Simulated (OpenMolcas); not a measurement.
# BeH2 (beryllium dihydride): a chain of runs

Wanted: a series of 9 runs (HF/6-31G*, CASSCF(4,6)/6-31G*, CASPT2(4,6)/6-31G*, CASPT2[IPEA 0](4,6)/6-31G*, SC-NEVPT2(4,6)/6-31G*, PC-NEVPT2(4,6)/6-31G*, MC-PDFT[tPBE](4,6)/6-31G*, MRCI(4,6)/6-31G*, and more) of BeH2 (beryllium dihydride). 

Program for the calculation: OpenMolcas 26.06.

### Step 1. The system as given

BeH2 has 3 atoms, charge 0, and is taken as a singlet. As SMILES, `[BeH2]`. The Be1–H3 distance was set to 2.559 Å, away from the relaxed value. At this shape a bond of the SMILES string is far longer than usual.

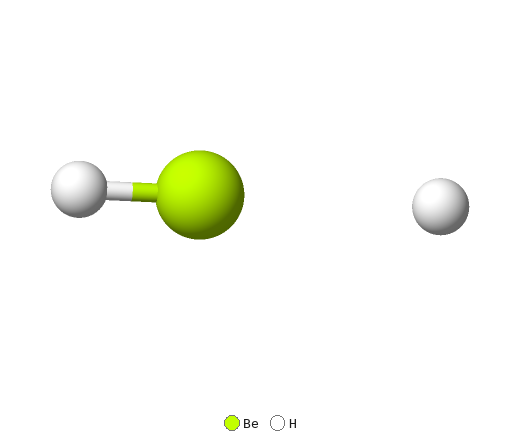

The structure, seen from a chosen angle (beryllium green, hydrogen white).

### Step 2. A single-point energy at HF/6-31G(d) (spherical functions) (run 1)

coord.xyz reads:

```xyz
3

Be     0.712449     0.941212     0.494456
H      1.422459     1.883692     0.987746
H     -0.711220    -0.941840    -0.493870
```

step1.inp reads:

```
&GATEWAY
BASLIB=$CurrDir
COORD=coord.xyz
BASIS=6-31Gs
GROUP=NoSym
&SEWARD
&SCF
PRORBITALS=1 1
```

The basis set 6-31G* is read from a file made from the Basis Set Exchange's data (not shown).

Command:

```
$ export MOLCAS_MEM=1860
$ pymolcas step1.inp > step1.log
```

The log of the run, shortened:

```text
--- Start Module: gateway ---
[...]
--- Stop Module: gateway /rc=_RC_ALL_IS_WELL_ ---
--- Start Module: seward ---
[...]
      Basis functions           18
--- Stop Module: seward /rc=_RC_ALL_IS_WELL_ ---
--- Start Module: scf ---
[...]
       Convergence after   8 Iterations
[...]
::    Total SCF energy                                -15.6364085556
[...]
      Total spin, S                                     0.0000000000
[...]
      Total electronic charge=    6.000000
      Total            charge=   -0.000000
[...]
      Dipole Moment (debye):
      Origin of the operator (angstrom)=    0.6472    0.8553    0.4492
                   X=  1.3806E+00               Y=  1.8213E+00               Z=  9.5788E-01           Total=  2.4781E+00
      Quadrupole Moment (debye*angstrom):
[...]
--- Stop Module: scf /rc=_RC_ALL_IS_WELL_ ---
[...]
```

It took 1.6 s on 1 thread of Arm Neoverse V1, shared host; peak memory 0.37 GiB.

### Step 3. A single-point energy at CASSCF(4,6)/6-31G(d) (spherical functions) (run 2)

coord.xyz is that of step 2.

step2.inp reads:

```
>>> EXPORT MOLCAS_PRINT=2

&GATEWAY
 BasLib = $CurrDir
 Coord = coord.xyz
 Basis = 6-31Gs
 Group = NoSym

&SEWARD

&RASSCF
 FileOrb = $CurrDir/step1.ScfOrb
 Spin = 1
 Nactel = 4 0 0
 Inactive = 1
 Ras2 = 6
 OrbListing = Nothing
```

The basis set 6-31G* is read from a file made from the Basis Set Exchange's data (not shown).

Command:

```
$ export MOLCAS_MEM=1860
$ pymolcas step2.inp > step2.log
```

The log of the run, shortened:

```text
--- Start Module: gateway ---
[...]
--- Stop Module: gateway /rc=_RC_ALL_IS_WELL_ ---
--- Start Module: seward ---
[...]
      Basis functions           18
--- Stop Module: seward /rc=_RC_ALL_IS_WELL_ ---
--- Start Module: rasscf ---
[...]
      Number of active orbitals                  6
[...]
      Spin quantum number                      0.0
[...]
      Active orbitals                            6
[...]
      Number of CSFs                           105
[...]
      Number of root(s) required                 1
[...]
      Convergence after 16 iterations
[...]
      printout of CI-coefficients larger than  0.05 for root  1
      energy=     -15.702012
      conf/sym  111111     Coeff  Weight
             1  220000  -0.93649 0.87702
             4  202000   0.33011 0.10897
            48  020002   0.06923 0.00479
      Natural orbitals and occupation numbers for root  1
      sym 1:   1.973442   1.777829   0.222952   0.006053   0.006053   0.013671
      ************************************************************************************************************************
      *                                                    Final results                                                     *
[...]
::    RASSCF root number  1 Total energy:    -15.70201207
[...]
      Total electronic charge=    6.000000
      Total            charge=   -0.000000
[...]
      Dipole Moment (debye):
      Origin of the operator (angstrom)=    0.6472    0.8553    0.4492
                   X=  7.1617E-01               Y=  9.4438E-01               Z=  4.9684E-01           Total=  1.2851E+00
      Quadrupole Moment (debye*angstrom):
[...]
--- Stop Module: rasscf /rc=_RC_ALL_IS_WELL_ ---
[...]
```

Run time: 1.9 s. Hardware: 1 thread of Arm Neoverse V1, shared host; peak memory 0.37 GiB.

Runs 3 to 7 aren't shown in full; the table further down has their settings and results.

### Step 4. The energy at MRCI(4,6)/6-31G(d) (spherical functions) (run 8)

coord.xyz is that of step 3.

step8.input reads:

```
* BeH2 MRCI
>>> EXPORT MOLCAS_PRINT=2

&GATEWAY
  BasLib=$CurrDir
  Coord=coord.xyz
  Basis=6-31Gs
  Group=NoSym

&SEWARD

&RASSCF
  FileOrb=$CurrDir/step2.RasOrb
  Spin=1
  Nactel=4 0 0
  Inactive=1
  Ras2=6
  OrbListing=Nothing

&MOTRA
  LumOrb
  Frozen=0

&GUGA
  Electrons=6
  Spin=1
  Inactive=1
  Active=6
  CIAll=1

&MRCI
  SDCI
```

The basis set 6-31G* is read from a file made from the Basis Set Exchange's data (not shown).

Command:

```
$ export MOLCAS_MEM=1860
$ pymolcas step8.input > step8.log
```

The log of the run, shortened:

```text
--- Start Module: gateway ---
[...]
--- Stop Module: gateway /rc=_RC_ALL_IS_WELL_ ---
[...]
      Basis functions           18
[...]
      Number of active orbitals                  6
[...]
      Spin quantum number                      0.0
[...]
      Active orbitals                            6
[...]
      Number of CSFs                           105
[...]
      Number of root(s) required                 1
[...]
      Convergence after  4 iterations
[...]
      printout of CI-coefficients larger than  0.05 for root  1
      energy=     -15.702012
      conf/sym  111111     Coeff  Weight
             1  220000  -0.93649 0.87702
             4  202000   0.33011 0.10897
            48  020002   0.06923 0.00479
      Natural orbitals and occupation numbers for root  1
      sym 1:   1.973442   1.777828   0.222952   0.006053   0.006053   0.013671
      ************************************************************************************************************************
      *                                                    Final results                                                     *
[...]
::    RASSCF root number  1 Total energy:    -15.70201207
[...]
      Dipole Moment (debye):
      Origin of the operator (angstrom)=    0.6472    0.8553    0.4492
                   X=  7.1617E-01               Y=  9.4438E-01               Z=  4.9683E-01           Total=  1.2851E+00
      Quadrupole Moment (debye*angstrom):
[...]
      *** WARNING: Default frozen orbitals is overwritten by user input.
      *** Default values:   1
[...]
--- Start Module: guga ---
[...]
--- Stop Module: guga /rc=_RC_ALL_IS_WELL_ ---
--- Start Module: mrci ---
[...]
       (But an ACPF correction will be computed)
       USE THE DEFAULT ACPF G-VALUE GFAC=  0.33333333333333331
[...]
                      CI ENERGY:   -15.71325284
[...]
                ACPF CORRECTION:    -0.00006348
[...]
      Total electronic charge=    6.000000
      Total            charge=    0.000000
[...]
     ACPF CORRECTION:     -0.00006348
[...]
  CI State   1     Total energy:    -15.71325284     QDav:     -0.00009549     QACPF:     -0.00006348
[...]
--- Stop Module: mrci /rc=_RC_ALL_IS_WELL_ ---
[...]
```

It took 2.5 s on 1 thread of Arm Neoverse V1, shared host; peak memory 0.37 GiB.

### Step 5. The energy at MRACPF(4,6)/6-31G(d) (spherical functions) (run 9)

coord.xyz is that of step 4.

step9.inp reads:

```
&GATEWAY
 BasLib = $CurrDir
 Coord = coord.xyz
 Basis = 6-31Gs
 Group = NoSym

&SEWARD

&RASSCF
 FileOrb = $CurrDir/step2.RasOrb
 Spin = 1
 Nactel = 4 0 0
 Inactive = 1
 Ras2 = 6
 OrbListing = Nothing

&MOTRA
 LumOrb
 Frozen = 0

&GUGA
 Electrons = 6
 Spin = 1
 Inactive = 1
 Active = 6
 CIAll = 1

&MRCI
 ACPF
```

The basis set 6-31G* is read from a file made from the Basis Set Exchange's data (not shown).

Command:

```
$ export MOLCAS_MEM=1860
$ pymolcas step9.inp > step9.log
```

The log of the run, shortened:

```text
--- Start Module: gateway ---
[...]
--- Stop Module: gateway /rc=_RC_ALL_IS_WELL_ ---
[...]
      Basis functions           18
[...]
      Number of active orbitals                  6
[...]
      Spin quantum number                      0.0
[...]
      Active orbitals                            6
[...]
      Number of CSFs                           105
[...]
      Number of root(s) required                 1
[...]
      Convergence after  4 iterations
[...]
      printout of CI-coefficients larger than  0.05 for root  1
      energy=     -15.702012
      conf/sym  111111     Coeff  Weight
             1  220000  -0.93649 0.87702
             4  202000   0.33011 0.10897
            48  020002   0.06923 0.00479
      Natural orbitals and occupation numbers for root  1
      sym 1:   1.973442   1.777828   0.222952   0.006053   0.006053   0.013671
      ************************************************************************************************************************
      *                                                    Final results                                                     *
[...]
::    RASSCF root number  1 Total energy:    -15.70201207
[...]
      Dipole Moment (debye):
      Origin of the operator (angstrom)=    0.6472    0.8553    0.4492
                   X=  7.1617E-01               Y=  9.4438E-01               Z=  4.9683E-01           Total=  1.2851E+00
      Quadrupole Moment (debye*angstrom):
[...]
      *** WARNING: Default frozen orbitals is overwritten by user input.
      *** Default values:   1
[...]
--- Start Module: guga ---
[...]
--- Stop Module: guga /rc=_RC_ALL_IS_WELL_ ---
--- Start Module: mrci ---
[...]
       USE THE DEFAULT ACPF G-VALUE GFAC=  0.33333333333333331
[...]
    MR ACPF CALCULATION.
[...]
            REFERENCE CI ENERGY:   -15.70201207
[...]
        ACPF CORRELATION ENERGY:    -0.01130471
                    ACPF ENERGY:   -15.71331678
[...]
      Total electronic charge=    6.000000
      Total            charge=    0.000000
[...]
  ACPF State   1     Total energy:    -15.71331678
[...]
--- Stop Module: mrci /rc=_RC_ALL_IS_WELL_ ---
[...]
```

It took 2.5 s on 1 thread of Arm Neoverse V1, shared host; peak memory 0.37 GiB.

### Step 6. All runs side by side

| run | level | active rule | inactive | energy (Eh) | dipole moment (D) of the reference | wall time |
| --- | --- | --- | --- | --- | --- | --- |
| 1 | HF/6-31G* (spherical functions) | – | – | -15.636409 | 2.48 | 1.6 s |
| 2 | CASSCF(4,6)/6-31G* (spherical functions) | full valence | 1 | -15.702012 | 1.29 | 1.9 s |
| 3 | CASPT2(4,6)/6-31G* (spherical functions) | full valence | 1 | -15.710051 | 1.29 | 1.8 s |
| 4 | CASPT2[IPEA 0](4,6)/6-31G* (spherical functions) | full valence | 1 | -15.710283 | 1.29 | 1.8 s |
| 5 | SC-NEVPT2(4,6)/6-31G* (spherical functions) | full valence | 1 | -15.709272 | 1.29 | 1.9 s |
| 6 | PC-NEVPT2(4,6)/6-31G* (spherical functions) | full valence | 1 | -15.709309 | 1.29 | 1.9 s |
| 7 | MC-PDFT[tPBE](4,6)/6-31G* (spherical functions) | full valence | 1 | -15.756619 | 1.29 | 2 s |
| 8 | MRCI(4,6)/6-31G* (spherical functions) | full valence | 1 | -15.713253 | 1.29 | 2.5 s |
| 9 | MRACPF(4,6)/6-31G* (spherical functions) | full valence | 1 | -15.713317 | 1.29 | 2.5 s |

### Step 7. Summary of results

| quantity | value |
| --- | --- |
| run 9, MRACPF(4,6)/6-31G*: total energy | -15.71332 Eh |
| run 9, MRACPF(4,6)/6-31G*: dipole moment (CASSCF density) | 1.29 D |

Below the HF energy at the same shape and in the same basis (6-31G*): CASSCF(4,6) -65.6 mEh; CASPT2(4,6) -73.6 mEh; CASPT2[IPEA 0](4,6) -73.9 mEh; SC-NEVPT2(4,6) -72.9 mEh; PC-NEVPT2(4,6) -72.9 mEh; MRCI(4,6) -76.8 mEh. Active-space methods hold only the correlation inside their space unless a perturbation or CI step follows. In run 1 a closed-shell determinant meets a far-stretched bond, which it describes badly. All runs together took 18 s, the longest 2.5 s.
